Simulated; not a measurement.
# ScHg2S2: a trial structure relaxed, part 2 of 3

Where does ScHg2S2 go from the start given, ThCr2Si2 type (I4/mmm, No. 139)?

DFT PBE, scalar-relativistic, plane waves, PAW. The steps go on from the part before.

## 3. Rough relaxation on the coarse mesh

input.yaml

```yaml
crystal:
  lattice:
    - [-2.1837158167, 2.1837158167, 5.7295514001]
    - [2.1837158167, -2.1837158167, 5.7295514001]
    - [2.1837158167, 2.1837158167, -5.7295514001]
  atoms:
    - { symbol: Sc, position: [0.0, 0.0, 0.0] }
    - { symbol: Hg, position: [0.25, 0.75, 0.5] }
    - { symbol: Hg, position: [0.75, 0.25, 0.5] }
    - { symbol: S, position: [0.626, 0.626, 0.0] }
    - { symbol: S, position: [0.374, 0.374, 0.0] }
basis:
  ecutwfc: 420
kpoints:
  mp_grid: { grid: [6, 6, 6] }
hamiltonian:
  xc: pbe
scf:
  occupations: { method: gaussian, width: 0.1 }
  lower_state_search: "off"
output:
  forces: true
  stress: true
  eigenvalues: true
relax:
  adjacent_minimum: "off"
  f_tol: 0.04
  max_steps: 70
  cell: { stress_tol: 0.4 }
```

Command:

```console
$ dft run input.yaml --threads 1 --pin off --max-ram 2560MiB --backend cpu --events-out ev --progress --plain --runs-dir out
```

Output:

```text
Warning: RAYON_NUM_THREADS=1 ignored (pool sized by the plan → 1); use --threads N
basis.fft_grid_basis auto: the FFT boxes are laid along the combinations [[1, 0, 1], [0, 1, 1], [0, 0, 1]] of the cell's own vectors, 4.367, 4.367 and 6.509 Å long. The dense box has 30×30×45 points. Along the cell's own vectors, as sized, it would have 45×45×45, 2.25 times as many. Of the 16 symmetry operations that the crystal satisfies within crystal.symmetry.tolerance (time reversal apart; of a slab, those that keep its plane) the dense box along the cell's own vectors carries 16, and the one as laid loses 12 of those. basis.fft_grid_basis: typed keeps the cell's own vectors: state it where this run's energies or levels are differenced outside the engine with another run's, or held beside a run that keeps those vectors.
Engine: dft, aarch64-unknown-linux-gnu
Pseudopotentials: kind: paw
Pseudopotential: Sc, paw, valence charge 11, recommended cutoff 420 eV (normal), Sc.paw
Pseudopotential: Hg, paw, valence charge 20, recommended cutoff 420 eV (normal), Hg.paw
Pseudopotential: S, paw, valence charge 6, recommended cutoff 420 eV (normal), S.paw
Functional definition: PBE
  parameter kappa = 0.804
  parameter beta = 0.06672455060314922
  exchange = pbe_x(kappa = kappa, mu = beta*pi^2/3)
  correlation = pbe_c(beta = beta)
Crystal: 5 atoms, lattice volume = 109.288 Å³
Basis set: ecut = 420 eV, 2139 PW (Γ), FFT grids on a1+a3, a2+a3, a3, exchange–correlation on 60×60×90 points (8 copies of the dense FFT grid, shifted against one another)
Bands: 38, of which v1, the nominal top of the filled ones, is band 32 counted from 1 (31 counted from 0)
Symmetry: 16 space group operations
Space group: I4/mmm (ITA 139), of the structure as read, at distance tolerance 4.8e-5 Å
k-points: 30 of 216
Non-local potential: Sc, projectors of the file, l = 0: 3, l = 1: 2, l = 2: 3, l = 3: 1
Non-local potential: Hg, projectors of the file, l = 0: 3, l = 1: 2, l = 2: 2, l = 3: 1
Non-local potential: S, projectors of the file, l = 0: 2, l = 1: 2, l = 2: 2
PAW form: soft (Blöchl's): semilocal exchange-correlation on the pseudo side does not see the compensation charge
PAW one-centre angular grid: Sc, 590 points (default); XC on 64 Gauss nodes
PAW one-centre angular grid: Hg, 590 points (default); XC on 64 Gauss nodes
PAW one-centre angular grid: S, 110 points (default); XC on 64 Gauss nodes
Initial density: superposition of atomic densities (neutral atoms: chi_scale 0, normalization atom), corrected by the library's trained network
Initial wavefunctions: pseudopotential atomic-orbital guess
Functional: x = pbe(κ = 0.804, μ = 0.2195149727645171), c = pbe(β = 0.06672455060314922)
SCF iter   1: F=—  HF=-31564.893480 eV  |F-HF|=—  |Δ(HF+E_count)|=         —  Δρ=7.48e-3  dr2=1.73e-1  ethr=1.77e-3  ⟨swp⟩=5.1  Hψ=3880  notcnv=0
preconditioner: auto → Kerker (q_TF=auto, 2.489 Å⁻¹)  [metal: Δε(μ)=0.062 eV  Ē_g=7.899 eV  σ=0.100 eV  W_gap=0.34  n_scr=32 (ndim 8)  ℏωp=22.2 eV  f_vac=0.000  D(μ)=5.77/eV (n_scr^D=52)]
SCF iter   2: F=—  HF=-31564.881834 eV  |F-HF|=—  |Δ(HF+E_count)|=   1.16e-2  Δρ=4.19e-3  dr2=6.43e-2  ethr=2.74e-4  ⟨swp⟩=1.0  Hψ=1380  notcnv=0
SCF iter   3: F=—  HF=-31564.874958 eV  |F-HF|=—  |Δ(HF+E_count)|=   6.88e-3  Δρ=7.59e-4  dr2=7.66e-4  ethr=1.02e-4  ⟨swp⟩=1.9  Hψ=1179  notcnv=0
SCF iter   4: F=—  HF=-31564.874895 eV  |F-HF|=—  |Δ(HF+E_count)|=   6.27e-5  Δρ=2.15e-4  dr2=1.37e-4  ethr=1.22e-6  ⟨swp⟩=2.0  Hψ=1827  notcnv=0
SCF iter   5: F=—  HF=-31564.874886 eV  |F-HF|=—  |Δ(HF+E_count)|=   9.42e-6  Δρ=5.06e-5  dr2=4.71e-6  ethr=2.18e-7  ⟨swp⟩=1.9  Hψ=1158  notcnv=0
SCF iter   6: F=—  HF=-31564.874917 eV  |F-HF|=—  |Δ(HF+E_count)|=   3.17e-5  Δρ=1.67e-5  dr2=3.96e-7  ethr=7.47e-9  ⟨swp⟩=2.0  Hψ=1813  notcnv=0
SCF iter   7: F=-31564.874917 eV  HF=-31564.874917 eV  |F-HF|=1.62e-8  |Δ(HF+E_count)|=   4.16e-8  Δρ=4.50e-6  dr2=3.98e-8  ethr=1.59e-10  ⟨swp⟩=7.5  Hψ=4288  notcnv=0
SCF 1 converged in 7 iterations: F = -31564.874917 eV  dr2 = 3.98e-8
relax step   1: F+E_penalty+E_count = -31564.87491731 eV  Δ(F+E_penalty+E_count) = +0.000e0 eV  max|allowed force component| = 1.732e0 eV/Å  Δτ_max = 0.0000 Å  P = +8.173 GPa  Ω = 109.288 Å³  (7 SCF iters, dr2 threshold 1.00e-7 eV, accepted)
Crystal: 5 atoms, lattice volume = 119.793 Å³
Basis set: ecut = 420 eV, 2373 PW (Γ), FFT grids on a1+a3, a2+a3, a3, exchange–correlation on 60×60×90 points (8 copies of the dense FFT grid, shifted against one another)
Initial density: handed on by an earlier stage of this run
Initial wavefunctions: those handed on with the density
iter 1 solved again at ethr=2.73e-3 eV; its pass at ethr=3.10e-3 eV (dr2=1.72e0 eV) is discarded
SCF iter   1: F=—  HF=-31565.715018 eV  |F-HF|=—  |Δ(HF+E_count)|=         —  Δρ=2.13e-2  dr2=1.75e0  ethr=2.73e-3  ⟨swp⟩=1.0  Hψ=5101  notcnv=0
preconditioner: auto → Kerker (q_TF=auto, 2.451 Å⁻¹)  [metal: Δε(μ)=0.041 eV  Ē_g=7.643 eV  σ=0.100 eV  W_gap=0.23  n_scr=32 (ndim 8)  ℏωp=21.2 eV  f_vac=0.000  D(μ)=4.32/eV (n_scr^D=32)]
SCF iter   2: F=—  HF=-31565.566120 eV  |F-HF|=—  |Δ(HF+E_count)|=   1.49e-1  Δρ=1.12e-2  dr2=5.89e-1  ethr=2.73e-3  ⟨swp⟩=2.0  Hψ=1304  notcnv=0
SCF iter   3: F=—  HF=-31565.499023 eV  |F-HF|=—  |Δ(HF+E_count)|=   6.71e-2  Δρ=2.80e-3  dr2=1.22e-2  ethr=9.36e-4  ⟨swp⟩=2.0  Hψ=1512  notcnv=0  defer=13
SCF iter   4: F=—  HF=-31565.498043 eV  |F-HF|=—  |Δ(HF+E_count)|=   9.81e-4  Δρ=1.05e-3  dr2=5.79e-3  ethr=1.94e-5  ⟨swp⟩=2.0  Hψ=2005  notcnv=0  defer=13
SCF iter   5: F=—  HF=-31565.497380 eV  |F-HF|=—  |Δ(HF+E_count)|=   6.63e-4  Δρ=2.69e-4  dr2=3.58e-4  ethr=9.18e-6  ⟨swp⟩=1.9  Hψ=1199  notcnv=0  defer=13
SCF iter   6: F=—  HF=-31565.497270 eV  |F-HF|=—  |Δ(HF+E_count)|=   1.09e-4  Δρ=1.61e-4  dr2=6.77e-5  ethr=5.69e-7  ⟨swp⟩=2.0  Hψ=1356  notcnv=0  defer=18
SCF iter   7: F=—  HF=-31565.497267 eV  |F-HF|=—  |Δ(HF+E_count)|=   3.53e-6  Δρ=4.05e-5  dr2=3.73e-6  ethr=1.07e-7  ⟨swp⟩=1.8  Hψ=1150  notcnv=0  defer=19
SCF iter   8: F=-31565.497267 eV  HF=-31565.497267 eV  |F-HF|=6.37e-9  |Δ(HF+E_count)|=   3.40e-8  Δρ=7.49e-6  dr2=9.22e-8  ethr=7.94e-10  ⟨swp⟩=7.3  Hψ=4566  notcnv=0
SCF 2 converged in 8 iterations: F = -31565.497267 eV  dr2 = 9.22e-8
relax step   2: F+E_penalty+E_count = -31565.49726699 eV  Δ(F+E_penalty+E_count) = -6.223e-1 eV  max|allowed force component| = 7.106e-1 eV/Å  Δτ_max = 0.1693 Å  P = -0.688 GPa  Ω = 119.793 Å³  energy of the carried Pulay correction = -2.081e-3 eV  (8 SCF iters, dr2 threshold 5.00e-7 eV, accepted)
Crystal: 5 atoms, lattice volume = 120.474 Å³
Basis set: ecut = 420 eV, 2381 PW (Γ), FFT grids on a1+a3, a2+a3, a3, exchange–correlation on 60×60×90 points (8 copies of the dense FFT grid, shifted against one another)
iter 1 solved again at ethr=4.92e-4 eV; its pass at ethr=3.10e-3 eV (dr2=3.10e-1 eV) is discarded
SCF iter   1: F=—  HF=-31566.098240 eV  |F-HF|=—  |Δ(HF+E_count)|=         —  Δρ=1.06e-2  dr2=3.13e-1  ethr=4.92e-4  ⟨swp⟩=1.0  Hψ=5125  notcnv=0
preconditioner: auto → Kerker (q_TF=auto, 2.449 Å⁻¹)  [metal: Δε(μ)=0.021 eV  Ē_g=7.253 eV  σ=0.100 eV  W_gap=0.12  n_scr=32 (ndim 8)  ℏωp=21.1 eV  f_vac=0.000  D(μ)=5.86/eV (n_scr^D=52)]
SCF iter   2: F=—  HF=-31566.067632 eV  |F-HF|=—  |Δ(HF+E_count)|=   3.06e-2  Δρ=5.73e-3  dr2=1.12e-1  ethr=4.92e-4  ⟨swp⟩=2.0  Hψ=1279  notcnv=0
SCF iter   3: F=—  HF=-31566.051705 eV  |F-HF|=—  |Δ(HF+E_count)|=   1.59e-2  Δρ=9.59e-4  dr2=3.67e-3  ethr=1.77e-4  ⟨swp⟩=2.0  Hψ=1337  notcnv=0
SCF iter   4: F=—  HF=-31566.051327 eV  |F-HF|=—  |Δ(HF+E_count)|=   3.78e-4  Δρ=2.79e-4  dr2=2.55e-4  ethr=5.82e-6  ⟨swp⟩=1.6  Hψ=1408  notcnv=0
SCF iter   5: F=—  HF=-31566.051453 eV  |F-HF|=—  |Δ(HF+E_count)|=   1.26e-4  Δρ=1.04e-4  dr2=2.11e-5  ethr=4.05e-7  ⟨swp⟩=2.5  Hψ=1780  notcnv=0
SCF iter   6: F=—  HF=-31566.051454 eV  |F-HF|=—  |Δ(HF+E_count)|=   5.63e-7  Δρ=3.60e-5  dr2=1.77e-6  ethr=3.36e-8  ⟨swp⟩=2.2  Hψ=1787  notcnv=0
SCF iter   7: F=-31566.051454 eV  HF=-31566.051454 eV  |F-HF|=3.06e-8  |Δ(HF+E_count)|=   4.13e-8  Δρ=8.73e-6  dr2=1.35e-7  ethr=7.94e-10  ⟨swp⟩=5.8  Hψ=4419  notcnv=0
SCF 3 converged in 7 iterations: F = -31566.051454 eV  dr2 = 1.35e-7
relax step   3: F+E_penalty+E_count = -31566.05145397 eV  Δ(F+E_penalty+E_count) = -5.542e-1 eV  max|allowed force component| = 9.741e-1 eV/Å  Δτ_max = 0.1433 Å  P = -2.342 GPa  Ω = 120.474 Å³  energy of the carried Pulay correction = -2.210e-3 eV  (7 SCF iters, dr2 threshold 5.00e-7 eV, accepted)
[... from here on, the SCF cycles and remarks between the steps are left out ...]
relax step   4: F+E_penalty+E_count = -31566.85319233 eV  Δ(F+E_penalty+E_count) = -8.017e-1 eV  max|allowed force component| = 1.960e-1 eV/Å  Δτ_max = 0.1949 Å  P = -1.511 GPa  Ω = 118.006 Å³  energy of the carried Pulay correction = -1.741e-3 eV  (7 SCF iters, dr2 threshold 5.00e-7 eV, accepted)
relax step   5: F+E_penalty+E_count = -31567.33654558 eV  Δ(F+E_penalty+E_count) = -4.834e-1 eV  max|allowed force component| = 1.255e0 eV/Å  Δτ_max = 0.0785 Å  P = -0.243 GPa  Ω = 115.344 Å³  energy of the carried Pulay correction = -1.223e-3 eV  (6 SCF iters, dr2 threshold 5.00e-7 eV, accepted)
relax step   6: F+E_penalty+E_count = -31567.82248276 eV  Δ(F+E_penalty+E_count) = -4.859e-1 eV  max|allowed force component| = 3.950e-1 eV/Å  Δτ_max = 0.0698 Å  P = -1.699 GPa  Ω = 112.387 Å³  energy of the carried Pulay correction = -6.344e-4 eV  (7 SCF iters, dr2 threshold 5.00e-7 eV, accepted)
relax step   7: F+E_penalty+E_count = -31568.09460460 eV  Δ(F+E_penalty+E_count) = -2.721e-1 eV  max|allowed force component| = 2.198e-1 eV/Å  Δτ_max = 0.0429 Å  P = +1.148 GPa  Ω = 107.188 Å³  energy of the carried Pulay correction = +4.402e-4 eV  (7 SCF iters, dr2 threshold 5.00e-7 eV, accepted)
relax step   8: F+E_penalty+E_count = -31568.09685528 eV  Δ(F+E_penalty+E_count) = -2.251e-3 eV  max|allowed force component| = 2.490e-1 eV/Å  Δτ_max = 0.0532 Å  P = -1.809 GPa  Ω = 109.028 Å³  energy of the carried Pulay correction = +5.413e-5 eV  (7 SCF iters, dr2 threshold 5.00e-7 eV, accepted)
relax step   9: F+E_penalty+E_count = -31568.11926569 eV  Δ(F+E_penalty+E_count) = -2.241e-2 eV  max|allowed force component| = 5.316e-2 eV/Å  Δτ_max = 0.0252 Å  P = +0.241 GPa  Ω = 107.531 Å³  energy of the carried Pulay correction = +3.678e-4 eV  (6 SCF iters, dr2 threshold 5.00e-7 eV, accepted)
relax step  10: F+E_penalty+E_count = -31568.12041288 eV  Δ(F+E_penalty+E_count) = -1.147e-3 eV  max|allowed force component| = 4.118e-3 eV/Å  Δτ_max = 0.0058 Å  P = +0.081 GPa  Ω = 107.523 Å³  energy of the carried Pulay correction = +3.695e-4 eV  (6 SCF iters, dr2 threshold 5.00e-7 eV, accepted)
relax step  11: F+E_penalty+E_count = -31568.36585235 eV  Δ(F+E_penalty+E_count) = -2.454e-1 eV  max|allowed force component| = 4.325e-3 eV/Å  Δτ_max = 0.0000 Å  P = +2.988 GPa  Ω = 107.523 Å³  stress off target by 8.42e0 GPa  SCF on the basis re-selected at this cell (its energy is not comparable with the rows above)  (7 SCF iters)
relax step  12: F+E_penalty+E_count = -31568.54204156 eV  Δ(F+E_penalty+E_count) = -1.762e-1 eV  max|allowed force component| = 4.493e-2 eV/Å  Δτ_max = 0.0068 Å  P = +1.747 GPa  Ω = 110.342 Å³  energy of the carried Pulay correction = -5.217e-4 eV  (6 SCF iters, dr2 threshold 5.00e-7 eV, accepted)
relax step  13: F+E_penalty+E_count = -31568.64839659 eV  Δ(F+E_penalty+E_count) = -1.064e-1 eV  max|allowed force component| = 9.851e-4 eV/Å  Δτ_max = 0.0147 Å  P = +1.140 GPa  Ω = 112.789 Å³  energy of the carried Pulay correction = -9.542e-4 eV  (6 SCF iters, dr2 threshold 5.00e-7 eV, accepted)
relax step  14: F+E_penalty+E_count = -31568.70354052 eV  Δ(F+E_penalty+E_count) = -5.514e-2 eV  max|allowed force component| = 3.429e-2 eV/Å  Δτ_max = 0.0103 Å  P = +0.645 GPa  Ω = 115.432 Å³  energy of the carried Pulay correction = -1.414e-3 eV  (6 SCF iters, dr2 threshold 5.00e-7 eV, accepted)
relax step  15: F+E_penalty+E_count = -31568.71825177 eV  Δ(F+E_penalty+E_count) = -1.471e-2 eV  max|allowed force component| = 5.515e-3 eV/Å  Δτ_max = 0.0009 Å  P = -0.287 GPa  Ω = 118.989 Å³  energy of the carried Pulay correction = -2.033e-3 eV  (6 SCF iters, dr2 threshold 5.00e-7 eV, accepted)
Basis set: ecut = 420 eV, 2313 PW (Γ), FFT grids on a1+a3, a2+a3, a3, exchange–correlation on 50×50×128 points (8 copies of the dense FFT grid, shifted against one another)
iter 1 solved again at ethr=4.11e-7 eV; its pass at ethr=3.10e-3 eV (dr2=2.59e-4 eV) is discarded
SCF iter   1: F=—  HF=-31568.719810 eV  |F-HF|=—  |Δ(HF+E_count)|=         —  Δρ=7.74e-4  dr2=4.16e-5  ethr=4.11e-7  ⟨swp⟩=3.0  Hψ=6776  notcnv=0
preconditioner: auto → LDOS  [metal: Δε(μ)=0.052 eV  Ē_g=7.978 eV  σ=0.100 eV  W_gap=0.28  n_scr=26 (ndim 8)  ℏωp=21.3 eV  f_vac=0.037  D(μ)=3.49/eV (n_scr^D=22)  β→1.0]
SCF iter   2: F=—  HF=-31568.728631 eV  |F-HF|=—  |Δ(HF+E_count)|=   8.82e-3  Δρ=1.30e-4  dr2=2.15e-5  ethr=6.60e-8  ⟨swp⟩=2.0  Hψ=2096  notcnv=0
SCF iter   3: F=—  HF=-31568.728612 eV  |F-HF|=—  |Δ(HF+E_count)|=   1.95e-5  Δρ=4.95e-5  dr2=1.74e-6  ethr=3.41e-8  ⟨swp⟩=2.0  Hψ=2023  notcnv=0
SCF iter   4: F=—  HF=-31568.728622 eV  |F-HF|=—  |Δ(HF+E_count)|=   1.00e-5  Δρ=8.57e-6  dr2=1.31e-7  ethr=2.76e-9  ⟨swp⟩=2.0  Hψ=2009  notcnv=0
SCF iter   5: F=—  HF=-31568.728622 eV  |F-HF|=—  |Δ(HF+E_count)|=   4.20e-7  Δρ=3.12e-6  dr2=1.71e-8  ethr=2.07e-10  ⟨swp⟩=2.0  Hψ=1688  notcnv=0
SCF iter   6: F=-31568.728622 eV  HF=-31568.728622 eV  |F-HF|=2.55e-10  |Δ(HF+E_count)|=   2.30e-8  Δρ=5.91e-7  dr2=9.66e-10  ethr=5.08e-12  ⟨swp⟩=4.5  Hψ=3792  notcnv=0
SCF 16 converged in 6 iterations: F = -31568.728622 eV  dr2 = 9.66e-10
relax step  16: F+E_penalty+E_count = -31568.72862199 eV  Δ(F+E_penalty+E_count) = -1.037e-2 eV  max|allowed force component| = 5.592e-3 eV/Å  Δτ_max = 0.0000 Å  P = -0.115 GPa  Ω = 118.989 Å³  stress off target by 2.71e-1 GPa  SCF on the basis re-selected at this cell (its energy is not comparable with the rows above)  (6 SCF iters)
basis re-selected at this cell: Δ(F+E_penalty+E_count) = -1.037e-2 eV, ΔP = +0.172 GPa vs the last step (what re-selecting the basis moved, of the pressure what is left beyond the Pulay correction that the steps carried, after the strain that the cell walked since its last selection, with what the two solves' SCF thresholds leave and, on support functions, any second-order correction that the steps lacked; it is no measure of the basis error at this ecutwfc). The dense FFT grid was sized anew with the basis: this SCF ran on 25×25×64 points, the steps before it on 27×27×54, so part of this shift can come from that change (see relax.cell in the input reference). This SCF's stress stands 2.71e-1 GPa from its target on what of the cell is left free (relax.cell.stress_tol is 4.00e-1 GPa) and its largest allowed force component is 5.59e-3 eV/Å (relax.f_tol is 4.00e-2 eV/Å): within both
SCF converged after 6 iterations
Free energy (F): -31568.728622 eV
Harris-Foulkes:  -31568.728622 eV  (|F-HF|=2.55e-10)
Internal energy: -31568.711196 eV  (E = F + TS)
E sigma→0 (E₀):  -31568.719909 eV
Entropy (-TS):   -0.017426 eV (-3.485 meV/atom)
Fermi energy:    9.904140 eV
--- Per-component energies (eV) ---
  E_band       = -1134.556275
  E_kinetic    = 1679.017706
  E_local      = -9738.739001  (includes V_loc(G=0)·N_el)
  E_nonlocal   = 280.728009
  E_hartree    = 4240.249561
  E_xc         = -739.697433
  E_vxc        = -829.042840  (∫ρ·V_xc dr)
  E_paw        = -22043.316873  (= ΣΔE_a)
  E_vpaw       = -1007.020261  (= ΣTr[D̂ρ^β])
  E_aug_tail   = 0.001904  (compensation charges beyond the density's cutoff)
  E_ewald      = -5246.955069
  E_smearing   = -0.017426  (= −TS)
  E_closure    = 0.000000  (closes the sum)
  Σ components = -31568.728622   (vs F -31568.728622, Δ=0.00e0)
--- Forces (eV/Å), atoms counted from 1 ---
  atom   1  Sc     0.00000000    -0.00000000    -0.00000000
  atom   2  Hg    -0.00000000    -0.00000000     0.00000000
  atom   3  Hg     0.00000000     0.00000000     0.00000000
  atom   4  S      0.00000000    -0.00000000    -0.00559195
  atom   5  S      0.00000000    -0.00000000     0.00559195
  max |Σ_I F_I| component: 6.94e-18 eV/Å
--- Stress (GPa, compression-positive) ---
       -0.270797       0.000000       0.000000
        0.000000      -0.270797       0.000000
        0.000000      -0.000000       0.195991
  P = ⅓ Tr σ = -0.1152 GPa (-1.152 kbar)
--- Band table (eV; the first three rows and the last of 30) ---
  k-point 0: bands = ["-105.6487", "-105.6270", "-54.2559", "-54.2559", "-54.0397", "-54.0397", "-53.9977", "-53.9564", "-41.1425", "-19.7474", "-19.6437", "-19.6437", "-3.6081", "-1.9933", "-0.3468", "-0.1285", "0.2379", "1.8672", "1.8672", "2.7531", "3.4647", "3.4926", "3.4926", "4.0985", "5.2787", "6.1934", "7.8038", "7.8038", "8.0609", "8.2551", "8.2551", "9.4490", "11.0519", "11.1105", "12.1143", "12.1143", "12.3492", "12.5379"]
  k-point 1: bands = ["-105.6459", "-105.6297", "-54.2616", "-54.1977", "-54.1001", "-54.0350", "-53.9924", "-53.9615", "-41.1408", "-19.7443", "-19.6570", "-19.6552", "-3.3895", "-1.8639", "-0.0767", "0.7107", "0.7836", "1.7399", "2.2562", "2.8469", "3.0088", "3.1633", "3.5399", "3.7150", "4.0885", "6.2385", "6.7512", "6.9417", "7.6976", "7.8888", "8.8122", "10.4707", "10.8423", "11.0710", "11.1019", "11.5760", "12.1173", "12.3433"]
  k-point 2: bands = ["-105.6405", "-105.6351", "-54.2731", "-54.2196", "-54.0803", "-54.0257", "-53.9820", "-53.9717", "-41.1375", "-19.7385", "-19.6800", "-19.6782", "-3.0291", "-1.5525", "0.2189", "1.3299", "1.5040", "1.8508", "1.8880", "2.7920", "3.0185", "3.1502", "3.3670", "3.6360", "4.3320", "5.8679", "6.0793", "6.6869", "6.8702", "7.0370", "9.0471", "10.0775", "10.3345", "10.7898", "11.4808", "11.8116", "11.9619", "12.4350"]
  k-point 29: bands = ["-105.6487", "-105.6270", "-54.2559", "-54.2559", "-54.0397", "-54.0397", "-53.9977", "-53.9564", "-41.1425", "-19.7474", "-19.6437", "-19.6437", "-3.5857", "-2.0716", "-0.2963", "-0.1285", "0.2307", "1.8674", "1.8674", "3.1187", "3.4644", "3.4926", "3.4926", "4.0985", "5.0455", "5.2787", "7.7643", "7.7643", "8.3045", "8.3045", "9.4531", "10.2162", "10.6356", "11.0863", "11.1104", "12.1782", "12.1782", "13.0765"]
--- Relaxed structure (14 steps of the walk, 14 accepted, 2 SCFs on fresh bases) ---
  F+E_penalty+E_count = -31568.72862199 eV   max|allowed force component| = 5.592e-3 eV/Å   (the final SCF, on the basis selected at the relaxed cell)
  cell:  # Å, volume = 118.9890 Å³
    - [-1.860593392179958, 1.860593392179958, 8.592982148923861]
    - [1.860593392179958, -1.860593392179958, 8.592982148923861]
    - [1.860593392179958, 1.860593392179958, -8.592982148923861]
  atoms:
    - { symbol: Sc, position: [-8.628881322973403e-19, -8.62888132297341e-19, -6.875082212984059e-34] }
    - { symbol: Hg, position: [0.24999999999999994, 0.7500000000000002, 0.5000000000000002] }
    - { symbol: Hg, position: [0.7500000000000002, 0.24999999999999994, 0.5000000000000002] }
    - { symbol: S, position: [0.5772990937694462, 0.5772990937694462, -9.469307585512312e-34] }
    - { symbol: S, position: [0.4227009062305537, 0.4227009062305537, -8.974371172874266e-34] }
```

Wall time 2.4 min (1 thread of Arm Neoverse V1, shared host); peak memory 0.44 GiB.

Relaxation path:

| step | E - E(step 1) (eV/cell) | largest force component (eV/Å) | pressure (GPa) | volume (Å³) |
| --- | --- | --- | --- | --- |
| 1 | 0.0000 | 1.7322 | 8.17 | 109.29 |
| 2 | -0.6223 | 0.7106 | -0.69 | 119.79 |
| 3 | -1.1765 | 0.9740 | -2.34 | 120.47 |
| 4 | -1.9783 | 0.1960 | -1.51 | 118.01 |
| 5 | -2.4616 | 1.2547 | -0.24 | 115.34 |
| 6 | -2.9476 | 0.3950 | -1.70 | 112.39 |
| 7 | -3.2197 | 0.2198 | 1.15 | 107.19 |
| 8 | -3.2219 | 0.2490 | -1.81 | 109.03 |
| 9 | -3.2443 | 0.0532 | 0.24 | 107.53 |
| 10 | -3.2455 | 0.0041 | 0.08 | 107.52 |
| 11 | -3.4909 | 0.0043 | 2.99 | 107.52 |
| 12 | -3.6671 | 0.0449 | 1.75 | 110.34 |
| 13 | -3.7735 | 0.0010 | 1.14 | 112.79 |
| 14 | -3.8286 | 0.0343 | 0.65 | 115.43 |
| 15 | -3.8433 | 0.0055 | -0.29 | 118.99 |
| 16 | -3.8537 | 0.0056 | -0.12 | 118.99 |

Step 1 is the start. Steps 11, 16 each repeat the geometry before them on a plane-wave basis chosen anew, so the energy can jump there without any move.

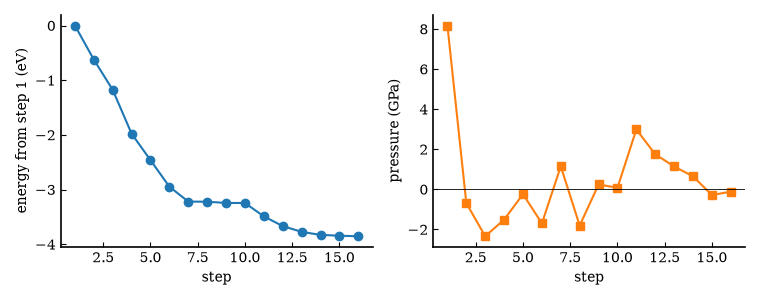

Energy and pressure along the relaxation.

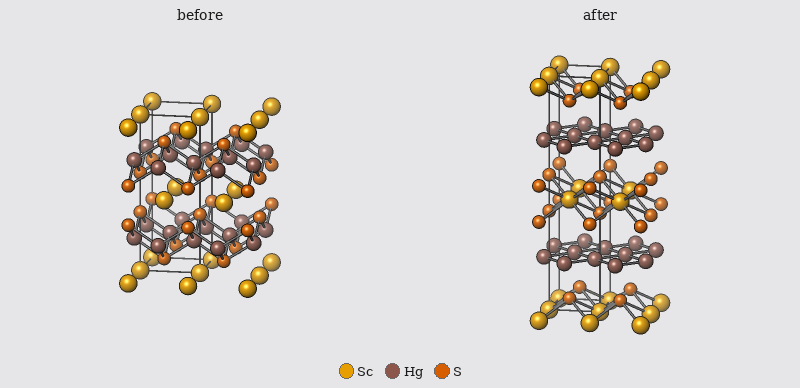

Before and after, at one scale.

Lengths and angles in the start's conventional setting:

|  | before | after | change |
| --- | --- | --- | --- |
| a (Å) | 4.367 | 3.721 | -14.8 % |
| b (Å) | 4.367 | 3.721 | -14.8 % |
| c (Å) | 11.459 | 17.186 | +50.0 % |
| volume (Å³/atom) | 21.86 | 23.80 | +8.9 % |
| shortest distance (Å) | 2.605 | 2.631 | +1.0 % |
| space group (0.01 Å) | I4/mmm | I4/mmm | same |

The end holds layers, chains or molecules that no bond joins, and this functional has no dispersion term, so the space between them comes out too large.

The run keeps the 16 symmetry operations of the start, so it could not have lowered the symmetry.

[end of part 2 of 3]
